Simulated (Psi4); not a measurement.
# Run report: C$_{2}$HF$_{3}$Ge, single-point calculation

System: C$_{2}$HF$_{3}$Ge.
Method: r2SCAN/def2-TZVPP, RKS, dispersion D4 (Psi4 1.11).

The geometry was optimised with PBE0/def2-TZVP.

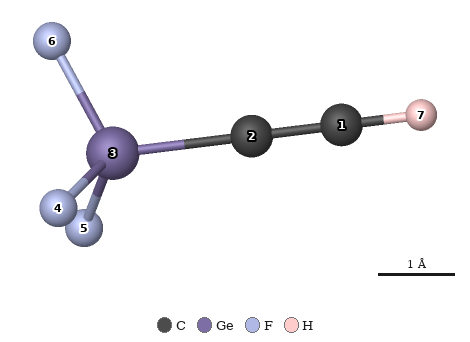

The structure (ball-and-stick view, seen at a tilt; atoms are numbered from 1 in the order of the input). Sticks mark near contacts. Bond lengths as drawn: C–C 1.20 Å, C–Ge 1.86 Å, C–H 1.07 Å and F–Ge 1.70 Å.

Input file (calc.dat)
```
memory 3300 MB

molecule system {
  0 1
  C      0.576479    -1.927437     0.428577
  C      0.244426    -0.800687     0.174635
  Ge    -0.267850     0.944213    -0.215504
  F     -1.805408     1.014167    -0.944012
  F      0.814502     1.708740    -1.284773
  F     -0.342935     1.917170     1.179943
  H      0.871300    -2.927798     0.653780
  units angstrom
  symmetry c1
}

set basis def2-TZVPP
set scf_type df
set dft_radial_points 99
set dft_spherical_points 590

energy_value = energy("r2scan-d4")
```

Launch command:
```bash
psi4 -i calc.dat -o calc.out -n 2
```

What the program printed
```
Psi4 1.11 release

   => Loading Basis Set <=

    Name: DEF2-TZVPP
    Role: ORBITAL
    Keyword: BASIS

   => R2SCAN-D4(BJ,EEQ)ATM: Empirical Dispersion <=

        a1 =       0.515592
        a2 =       5.773429
       alp =      16.000000
        s6 =       1.000000
        s8 =       0.601875
        s9 =       1.000000
        ga =       3.000000
        gc =       2.000000
        wf =       6.000000

         ---------------------------------------------------------
                                   SCF
                              RKS Reference
                        2 Threads,   3147 MiB Core
         ---------------------------------------------------------

  ==> Geometry <==

    Molecular point group: c1
    Full point group: C1

    Geometry (in Angstrom), charge = 0, multiplicity = 1:

       Center              X                  Y                   Z               Mass
    ------------   -----------------  -----------------  -----------------  -----------------
         C            0.797173772686    -2.711556365856     0.607889708421    12.000000000000
         C            0.465120772686    -1.584806365856     0.353947708421    12.000000000000
         GE          -0.047155227314     0.160093634144    -0.036191291579    73.921177761000
         F           -1.584713227314     0.230047634144    -0.764699291579    18.998403162730
         F            1.035196772686     0.924620634144    -1.105460291579    18.998403162730
         F           -0.122240227314     1.133050634144     1.359255708421    18.998403162730
         H            1.091994772686    -3.711917365856     0.833092708421     1.007825032230

  Running in c1 symmetry.

  Rotational constants: A =      0.11891  B =      0.06460  C =      0.06458 [cm^-1]
  Rotational constants: A =   3564.90881  B =   1936.55484  C =   1935.93918 [MHz]
  Nuclear repulsion =  480.843383066777847

  Charge       = 0
  Multiplicity = 1
  Electrons    = 72
  Nalpha       = 36
  Nbeta        = 36

  ==> Algorithm <==

  SCF Algorithm Type is DF.
  DIIS enabled.
  MOM disabled.
  Fractional occupation disabled.
  Guess Type is SAD.
  Energy threshold   = 1.00e-06
  Density threshold  = 1.00e-06
  Integral threshold = 1.00e-12

  ==> Primary Basis <==

  Basis Set: DEF2-TZVPP
    Blend: DEF2-TZVPP
    Number of shells: 77
    Number of basis functions: 217
    Number of Cartesian functions: 250
    Spherical Harmonics?: true
    Max angular momentum: 3

  ==> DFT Potential <==

   => LibXC <=

    Version 7.1.2

   => Composite Functional: R2SCAN-D4BJEEQATM <=

    r2SCAN Meta-GGA XC Functional  (0.1021/acs.jpclett.0c02405)

    Deriv               =              1
    GGA                 =           TRUE
    Meta                =           TRUE

    Exchange Hybrid     =          FALSE
    MP2 Hybrid          =          FALSE

   => Exchange Functionals <=

    1.0000   XC_MGGA_X_R2SCAN

   => Correlation Functionals <=

    1.0000   XC_MGGA_C_R2SCAN

   => LibXC Density Thresholds  <==

    XC_MGGA_C_R2SCAN:  1.00E-15
    XC_MGGA_X_R2SCAN:  1.00E-11

   => Molecular Quadrature <=

    Radial Scheme          =       TREUTLER
    Pruning Scheme         =           NONE
    Nuclear Scheme         =       TREUTLER

    Blocking Scheme        =         OCTREE
    BS radius alpha        =              1
    Pruning alpha          =              1
    Radial Points          =             99
    Spherical Points       =            590
    Total Points           =         389409
    Total Blocks           =           2824
    Max Points             =            256
    Max Functions          =            195
    Weights Tolerance      =       1.00E-15

   => Loading Basis Set <=

    Name: (DEF2-TZVPP AUX)
    Role: JKFIT
    Keyword: DF_BASIS_SCF

  ==> Integral Setup <==

  DFHelper Memory: AOs need 0.227 GiB; user supplied 0.227 GiB.
  SCF_SUBTYPE=INCORE selected. In-core MEM_DF algorithm will be used.
  Using in-core AOs.

  ==> MemDFJK: Density-Fitted J/K Matrices <==

    J tasked:                   Yes
    K tasked:                    No
    wK tasked:                   No
    Memory [MiB]:               232
    Algorithm:                 Core
    Schwarz Cutoff:           1E-12
    Mask sparsity (%):       9.2038
    Fitting Condition:        1E-10

   => Auxiliary Basis Set <=

  Basis Set: (DEF2-TZVPP AUX)
    Blend: DEF2-UNIVERSAL-JKFIT
    Number of shells: 191
    Number of basis functions: 665
    Number of Cartesian functions: 848
    Spherical Harmonics?: true
    Max angular momentum: 5

  Cached 50.0% of DFT collocation blocks in 1.852 [GiB].

  Minimum eigenvalue in the overlap matrix is 1.9169951233E-05.
  Reciprocal condition number of the overlap matrix is 3.1848777851E-06.
    Using symmetric orthogonalization.

  ==> Pre-Iterations <==

  SCF Guess: Superposition of Atomic Densities via on-the-fly atomic UHF (no occupation information).

   -------------------------
    Irrep   Nso     Nmo
   -------------------------
     A        217     217
   -------------------------
    Total     217     217
   -------------------------

  ==> Iterations <==

                           Total Energy        Delta E     RMS |[F,P]|

   @DF-RKS iter SAD: -2449.85769338394857   -2.44986e+03   0.00000e+00
   @DF-RKS iter   1: -2451.91614814592322   -2.05845e+00   1.39877e-02 ADIIS/DIIS
   @DF-RKS iter   2: -2449.32047866105449    2.59567e+00   2.59334e-02 ADIIS/DIIS
   @DF-RKS iter   3: -2453.34636117598529   -4.02588e+00   1.64241e-03 ADIIS/DIIS
   @DF-RKS iter   4: -2453.29075895376673    5.56022e-02   2.17663e-03 ADIIS/DIIS
   @DF-RKS iter   5: -2453.38032668015967   -8.95677e-02   7.48988e-04 ADIIS/DIIS
   @DF-RKS iter   6: -2453.39331404875202   -1.29874e-02   8.17840e-05 DIIS
   @DF-RKS iter   7: -2453.39338898728511   -7.49385e-05   5.82097e-05 DIIS
   @DF-RKS iter   8: -2453.39345341501394   -6.44277e-05   4.67818e-06 DIIS
   @DF-RKS iter   9: -2453.39345379489532   -3.79881e-07   8.63529e-07 DIIS
  Energy and wave function converged.

  ==> Post-Iterations <==

   Electrons on quadrature grid:
      Ntotal   =   71.9999990936 ; deviation = -9.064e-07

    Orbital Energies [Eh]
    ---------------------

    Doubly Occupied:

       1A   -398.249104     2A    -49.678995     3A    -44.169023
       4A    -44.169019     5A    -44.168416     6A    -24.495561
       7A    -24.495550     8A    -24.495489     9A    -10.093371
      10A    -10.081171    11A     -6.256296    12A     -4.408421
      13A     -4.408412    14A     -4.406161    15A     -1.246294
      16A     -1.246271    17A     -1.227838    18A     -1.218880
      19A     -1.218869    20A     -1.159312    21A     -1.118173
      22A     -1.118126    23A     -0.763819    24A     -0.596167
      25A     -0.539321    26A     -0.467843    27A     -0.459810
      28A     -0.459776    29A     -0.401811    30A     -0.401782
      31A     -0.388649    32A     -0.388617    33A     -0.387955
      34A     -0.380370    35A     -0.316385    36A     -0.316374

    Virtual:

      37A     -0.068135    38A     -0.068088    39A     -0.037713
      40A      0.073125    41A      0.093452    42A      0.093551
      43A      0.110595    44A      0.120859    45A      0.182365
      46A      0.210729    47A      0.227666    48A      0.227693
      49A      0.254305    50A      0.254342    51A      0.316755
      52A      0.316886    53A      0.350703    54A      0.350730
      55A      0.372100    56A      0.392137    57A      0.442878
      58A      0.442926    59A      0.489539    60A      0.542673
      61A      0.542766    62A      0.555599    63A      0.597193
      64A      0.627726    65A      0.627768    66A      0.659805
      67A      0.670074    68A      0.670106    69A      0.704727
      70A      0.736912    71A      0.736990    72A      0.785024
      73A      0.785053    74A      0.805331    75A      0.883822
      76A      0.893082    77A      0.893235    78A      0.926665
      79A      0.957528    80A      0.957663    81A      0.976170
      82A      0.976292    83A      1.048991    84A      1.049111
      85A      1.056360    86A      1.062416    87A      1.089056
      88A      1.089156    89A      1.145333    90A      1.182743
      91A      1.267564    92A      1.268032    93A      1.309196
      94A      1.356390    95A      1.356596    96A      1.439101
      97A      1.439127    98A      1.497092    99A      1.582057
     100A      1.631320   101A      1.631377   102A      1.742520
     103A      1.923197   104A      1.945846   105A      1.946228
     106A      2.016062   107A      2.016240   108A      2.023966
     109A      2.069672   110A      2.070395   111A      2.086903
     112A      2.224301   113A      2.310814   114A      2.310946
     115A      2.324160   116A      2.409710   117A      2.409899
     118A      2.451535   119A      2.540906   120A      2.562832
     121A      2.563496   122A      2.564792   123A      2.565620
     124A      2.611587   125A      2.611912   126A      2.706163
     127A      2.706440   128A      2.790164   129A      2.837802
     130A      2.837900   131A      2.843485   132A      2.894970
     133A      2.895026   134A      2.946608   135A      2.946678
     136A      2.970996   137A      2.987983   138A      2.992847
     139A      3.043192   140A      3.139698   141A      3.139835
     142A      3.202932   143A      3.203346   144A      3.294013
     145A      3.322000   146A      3.322709   147A      3.366039
     148A      3.366284   149A      3.368369   150A      3.422397
     151A      3.422755   152A      3.501018   153A      3.501242
     154A      3.527755   155A      3.619779   156A      3.619944
     157A      3.805630   158A      3.989154   159A      4.022398
     160A      4.022633   161A      4.116800   162A      4.117167
     163A      4.174934   164A      4.175229   165A      4.462605
     166A      4.643395   167A      4.807962   168A      4.808124
     169A      5.075816   170A      5.076933   171A      5.087610
     172A      5.385920   173A      5.385939   174A      5.772496
     175A      5.956350   176A      6.435335   177A      6.922318
     178A      6.944084   179A      6.944106   180A      6.950581
     181A      6.950610   182A      6.951822   183A      6.953301
     184A      6.953339   185A      6.954253   186A      6.964433
     187A      6.964543   188A      6.990724   189A      7.006503
     190A      7.006553   191A      7.022306   192A      7.033296
     193A      7.033375   194A      7.051775   195A      7.072868
     196A      7.072944   197A      7.124979   198A      8.303917
     199A      8.340262   200A      8.340307   201A      8.371859
     202A      8.371900   203A      8.415414   204A      8.612039
     205A      8.627365   206A      8.627686   207A      8.657222
     208A      8.696864   209A      8.697432   210A      8.949851
     211A      9.019413   212A      9.019579   213A     22.787455
     214A     23.259181   215A     56.929194   216A     57.086414
     217A     57.086938

    Final Occupation by Irrep:
              A
    DOCC [    36 ]
    NA   [    36 ]
    NB   [    36 ]

  @DF-RKS Final Energy: -2453.39345379489532

   => Energetics <=

    Nuclear Repulsion Energy =            480.8433830667778466
    One-Electron Energy =               -4373.2975542093699914
    Two-Electron Energy =                1560.6841364954284472
    DFT Exchange-Correlation Energy =    -121.6220976298073424
    Empirical Dispersion Energy =          -0.0013215179244475
    VV10 Nonlocal Energy =                  0.0000000000000000
    Total Energy =                      -2453.3934537948953221

Computation Completed

Properties will be evaluated at   0.000000,   0.000000,   0.000000 [a0]

Properties computed using the SCF density matrix

 Multipole Moments:

 ------------------------------------------------------------------------------------
     Multipole            Electronic (a.u.)      Nuclear  (a.u.)        Total (a.u.)
 ------------------------------------------------------------------------------------

 L = 1.  Multiply by 2.5417464519 to convert [e a0] to [Debye]
 Dipole X            :         -1.7275157            2.0994567            0.3719409
 Dipole Y            :          5.8735939           -7.1386811           -1.2650872
 Dipole Z            :         -1.3195936            1.6022251            0.2826315
 Magnitude           :                                                    1.3485793

 ------------------------------------------------------------------------------------

	total time  =         38 seconds =       0.63 minutes

    Psi4 run time: 0:00:38.40
```

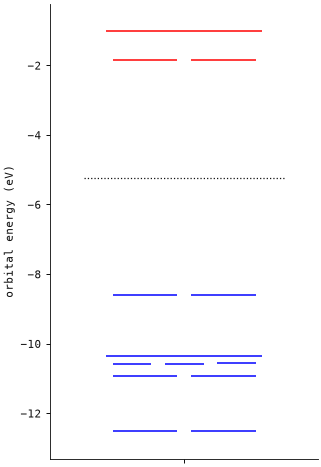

Orbital energies near the frontier; the dotted line parts filled from empty levels, and levels within 0.02 eV of each other stand side by side. Highest filled −8.61 eV, lowest empty −1.85 eV, 6.76 eV apart.

Key numbers

```json
{"quantity": "outcome", "value": "converged"}
{"quantity": "total energy", "value": "−2453.393454 hartree"}
{"quantity": "dispersion energy", "value": "−0.001322 hartree"}
{"quantity": "basis functions", "value": "217"}
{"quantity": "HOMO", "value": "−8.61 eV"}
{"quantity": "LUMO", "value": "−1.85 eV"}
{"quantity": "dipole moment", "value": "3.43 D"}
{"quantity": "hardware", "value": "2 threads of AMD EPYC (Zen 3), 192 GiB of memory available, shared host"}
{"quantity": "wall time", "value": "40 s (CPU time 2.4 min)"}
{"quantity": "peak memory", "value": "2.4 GiB"}
```
